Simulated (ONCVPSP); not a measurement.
# Pseudopotential generation for Be: ONCV, LDA (Perdew-Wang 92)

Aim: build the potential from the settings below, then test how well it stands in for the atom: other configurations, scattering, ghost states and the plane-wave cutoff that it needs.

Method: ONCVPSP 4.0.1, LDA (Perdew-Wang 92), non-relativistic.

3 further runs of the same task are left out: 3 set aside as unsound or not needed.

### 1 The design

The settings as typed:

- element: beryllium (Be, Z = 4)
- type: optimised norm-conserving Vanderbilt (ONCV)
- frozen core: [He]
- valence charge: 2
- reference configuration: 2s2
- partial waves: 2s: rc 1.65 bohr, ncon 4, nbas 7, qcut 3.7 1/bohr, 2 projectors, debl 3.9 Ha; p scattering state at 0.04 Ha: rc 1.60 bohr, ncon 4, nbas 9, qcut 5.1 1/bohr, 1 projector
- local potential: polynomial inside 1.15 bohr (lpopt 5, dvloc0 0.5 Ha)
- core correction: Teter function, fcfact 4.25, rcfact 1.55

The nodes and maxima of the atom's own shells, from an earlier all-electron run, set the scale for the radii.

All-electron outer shells of the reference configuration (LDA (PZ), non-relativistic, ld1.x):

```csv
shell,level (eV),outermost node (bohr),outermost maximum (bohr)
1s,-104.92,–,0.27
2s,-5.61,0.60,2.04
2p,-2.11,–,2.28
```

### 2 The generation run

Contents of Be.dat:

```
# ATOM AND REFERENCE CONFIGURATION
# atsym  z   nc   nv     iexc    psfile
  Be 4.00    1    1  -001012      upf
#
#   n    l    f
    1    0    2.00
    2    0    2.00
#
# PSEUDOPOTENTIAL AND OPTIMIZATION
# lmax
    1
#
#   l,   rc,      ep,       ncon, nbas, qcut
    0    1.65    0.00    4    7    3.70
    1    1.60    0.04    4    9    5.10
#
# LOCAL POTENTIAL
# lloc, lpopt,  rc(5),   dvloc0
    4    5    1.15    0.50
#
# VANDERBILT-KLEINMAN-BYLANDER PROJECTORs
# l, nproj, debl
    0    2    3.90
    1    1    0.80
#
# MODEL CORE CHARGE
# icmod, fcfact, rcfact
    3    4.25    1.55
#
# LOG DERIVATIVE ANALYSIS
# epsh1, epsh2, depsh
   -2.00    5.00    0.02
#
# OUTPUT GRID
# rlmax, drl
    6.00    0.01
#
# TEST CONFIGURATIONS
# ncnf
    4
# nvcnf
#   n    l    f
    1
    2    0    1.00
#
    1
    2    0    1.50
#
    2
    2    0    1.00
    2    1    1.00
#
    2
    2    0    0.00
    2    1    1.00
#
```

The run is started by

```bash
$ oncvpspnr.x < Be.dat > Be.out
```

What the program wrote to Be.out (without the consistency checks and plot data):

```text
ONCVPSP  (Optimized Norm-Conservinng Vanderbilt PSeudopotential)
scalar-relativistic version 4.0.1

#   n    l    f        energy (Ha)
    1    0    2.00    -3.8560881E+00
    2    0    2.00    -2.0577082E-01

Reference configufation results
  iterations    22
  all-electron total energy (Ha)   -1.44464712D+01

Begin loop to  construct optimized pseudo wave functions
and semi-local pseudopoentials for all angular momenta

   Wellstate for l =  0  n =  4
     eigenvalue =   3.6942
     asymptotic potential =   4.1942
     half-point radius =  2.8864

Calculating optimized projector #   1

 for l=   0

    Fraction of norm inside rc  0.199042
    Optimizing pswf for qcut=   3.69 a_B^-1,  ecut=   6.81 Ha
    Residual kinetic energy error=  5.51D-04 Ha

    Energy error per electron        Cutoff
         Ha          eV             Ha
         0.01000     0.27211        2.94
         0.00100     0.02721        6.10
         0.00010     0.00272       15.67
         0.00001     0.00027       37.52

Calculating optimized projector #   2

 for l=   0

    Fraction of norm inside rc  0.129898
    Optimizing pswf for qcut=   3.69 a_B^-1,  ecut=   6.81 Ha
    Residual kinetic energy error=  9.80D-02 Ha

    Energy error per electron        Cutoff
         Ha          eV             Ha
         0.01000     0.27211       10.27
         0.00100     0.02721       23.54
         0.00010     0.00272       46.61
         0.00001     0.00027       53.58

WARNING wellstate: moderately localized bound state found for n= 2 l=  1
WARNING scattering state with energy  0.05000000
WARNING will be used for the first projector

   Wellstate for l =  1  n =  2
     eigenvalue =   0.0500
     asymptotic potential =   0.5500
     half-point radius =  3.0402

Calculating optimized projector #   1

 for l=   1

    Fraction of norm inside rc  0.349242
    Optimizing pswf for qcut=   5.10 a_B^-1,  ecut=  13.02 Ha
    Residual kinetic energy error=  3.70D-04 Ha

    Energy error per electron        Cutoff
         Ha          eV             Ha
         0.01000     0.27211        7.05
         0.00100     0.02721       11.21
         0.00010     0.00272       33.13
         0.00001     0.00027       99.90

Construct Vanderbilt / Kleinmman-Bylander projectors

B matrix Hermiticity error, ll=   0
   1   2   -2.7934E-08

  Orthonormal projector coefficients  4.5822E+00  6.9792E-01

Model core correction analysis
  based on d2Exc/dn_idn_j

d2excae - all-electron derivatives

   -4.572709D-02

d2excps - pseudofunction derivatives with no core correction

   -4.843713D-02

rms 2nd derivative error    2.710034E-03

rmatch, rhocmatch    1.0333    0.2591

Teter function model core charge with specified parameters

d2excps - pseudofunction derivatives with core correction

   -4.515373D-02

rms 2nd derivative error    5.733581E-04

Pseudoatom total energy   -1.004854

Diagnostic tests using Vanderbilt-Kleinman-Bylander pseudopotentials
  1 or more projectors used as specified by nproj input data

   l    rcore       rmatch      e in        delta e   norm test  slope test

   0   1.6575111   1.7078368  -0.2057708   0.0000000   1.0000000   1.0000000
   0   1.6575111   1.7078368   3.6942292  -0.0000000   1.0000000   1.0000000

   1   1.6086685   1.6575111   0.0500000  -0.0000000   1.0000000   1.0000000

 Testing for bound ghosts
   n   l    E NL Schr. Eq   E Basis Diag.   E Cutoff

   1   0       -0.205771       -0.175816     67.69

   2   1       -0.077198       -0.019263    116.24

 Testing for highly-localized positive-energy ghosts
       l    <radius>/rc     E Basis Diag.   E Cutoff

Test configuration 0

   n   l     f        eae           eps        diff
   1   0  2.0000   -3.85608812
   2   0  2.0000   -0.20577082   -0.20577082    0.00D+00

    Total energies and differences
      AE_ref= -1.44464712D+01  AE_tst= -1.44464712D+01  dif=  0.00D+00
      PS_ref= -1.00485428D+00  PS_tst= -1.00485428D+00  dif=  4.44D-16
      PSP excitation error= -4.44D-16

Test configuration 1

   n   l     f        eae           eps        diff
   1   0  2.0000   -4.27778421
   2   0  1.0000   -0.50119463   -0.50127345   -7.88D-05

    Total energies and differences
      AE_ref= -1.44464712D+01  AE_tst= -1.40969284D+01  dif=  3.50D-01
      PS_ref= -1.00485428D+00  PS_tst= -6.55311194D-01  dif=  3.50D-01
      PSP excitation error= -2.31D-07

Test configuration 2

   n   l     f        eae           eps        diff
   1   0  2.0000   -4.05196066
   2   0  1.5000   -0.34755477   -0.34753868    1.61D-05

    Total energies and differences
      AE_ref= -1.44464712D+01  AE_tst= -1.43087433D+01  dif=  1.38D-01
      PS_ref= -1.00485428D+00  PS_tst= -8.67131074D-01  dif=  1.38D-01
      PSP excitation error=  4.66D-06

Test configuration 3

   n   l     f        eae           eps        diff
   1   0  2.0000   -3.90392798
   2   0  1.0000   -0.22542620   -0.22528267    1.44D-04
   2   1  1.0000   -0.09555999   -0.09559184   -3.18D-05

    Total energies and differences
      AE_ref= -1.44464712D+01  AE_tst= -1.43172604D+01  dif=  1.29D-01
      PS_ref= -1.00485428D+00  PS_tst= -8.75721040D-01  dif=  1.29D-01
      PSP excitation error=  7.76D-05

Test configuration 4

   n   l     f        eae           eps        diff
   1   0  2.0000   -4.29348838
   2   1  1.0000   -0.36415676   -0.36452421   -3.67D-04

    Total energies and differences
      AE_ref= -1.44464712D+01  AE_tst= -1.39568977D+01  dif=  4.90D-01
      PS_ref= -1.00485428D+00  PS_tst= -5.15513598D-01  dif=  4.89D-01
      PSP excitation error=  2.33D-04
```

The banner says scalar-relativistic, but this is the non-relativistic program.

Run time: 2.9 s. Hardware: 1 thread, shared host.

The projector energies used in the p channel were 0.050 Ha; the program set a typed value aside.

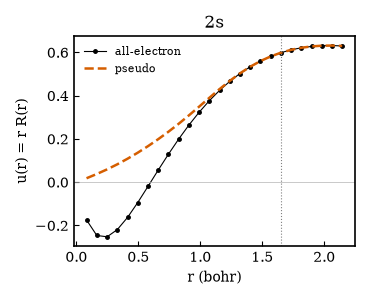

Bound waves of the atom and their pseudo partners (2s), with the matching radii dotted. The curves join 26 sampled radii.

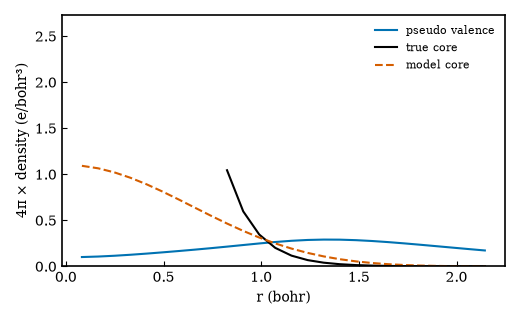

Valence density, true core and model core. The true core is left out near the nucleus, where the program caps it.

### 3 The configuration tests of the same run

The tests as a table, with energies relative to 2s2.

| valence configuration | charge | ΔE all-electron (eV) | error AE − PS (meV) |
| --- | --- | --- | --- |
| 2s1 | +1 | 9.512 | 0.0 |
| 2s1.5 | +0.5 | 3.748 | +0.1 |
| 2s1 2p1 | 0 | 3.516 | +2.1 |
| 2s0 2p1 | +1 | 13.322 | +6.3 |

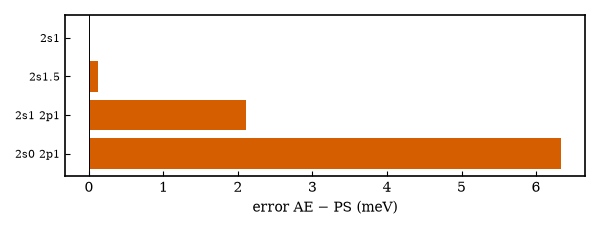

Error of the potential in each test configuration.

### 4 Does it scatter like the atom?

Taken from the files of the generation run. The phase is arctan(r·R′/R) of the radial function R, unwrapped, with energies in Ha. A pole is an energy at which the radial function vanishes at the test radius. The pseudo phase is shifted by a multiple of π to meet the all-electron one at the reference energy. Levels narrower than the energy grid can be missing from the poles. The last column is the largest difference on the grid between −0.5 and +0.5 Ha.

| channel | radius (bohr) | reference (Ha) | poles AE | poles PS | window around the reference with phases within 0.05 rad (Ha) | largest difference near zero (rad) |
| --- | --- | --- | --- | --- | --- | --- |
| s | 1.68 | -0.21 | 2.22 | 2.20 | below 4.8 | 0.001 |
| p | 1.63 | 0.05 | 1.68 | 1.73 | below 2.8 | 0.001 |

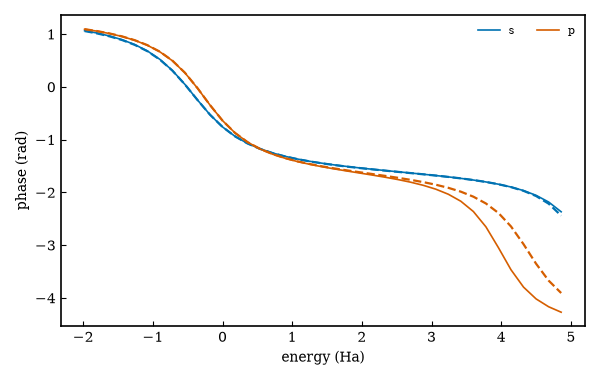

Phases by channel: all-electron solid, pseudo dashed.

### 5 Plane-wave cutoff and ghosts

From the same output: the cutoffs (Ha) at which the residual kinetic energy of the hardest occupied pseudo-wave falls to 1 and 0.1 mHa per electron are 6.1 Ha and 16 Ha.

The program's own ghost test: no bound ghost flagged; no localised positive-energy state flagged.

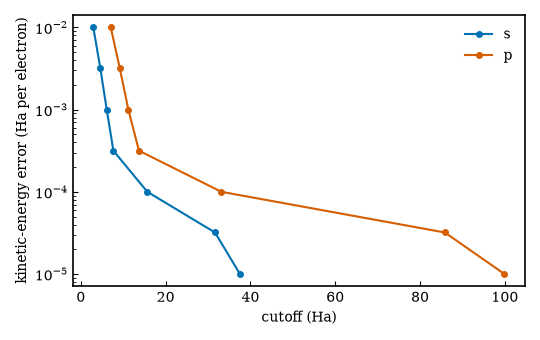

Convergence profile of the first projector's wave in each channel.

### 6 What came out

| quantity | value |
| --- | --- |
| cutoffs for 1 and 0.1 mHa per electron, occupied waves | 6.1 Ha and 16 Ha |
| bound ghosts | none found |
| GHOST(+) flags | none at low energy |
| largest test error (AE − PS) | +6.3 meV, for 2s0 2p1 |
| largest phase difference near zero energy, channels read | 0.001 rad |
| rms error of d²Exc/dn², without and with the model core | 2.71 and 0.57 mHa |
| projector energies reset by the program | p: 0.050 Ha |

In words: By total energies transferability is good: the largest error is 6.3 meV on 13.3 eV, for 2s0 2p1. It counts as soft on the atom at that tolerance, with 6.1 Ha needed at the looser tolerance. The tighter tolerance needs 16 Ha, and converged work needs a cutoff nearer that. That counts occupied waves only; other projectors can need more. It is free of bound ghosts as far as tested. Near zero energy the phases of the channels with partial waves agree within 0.001 rad.
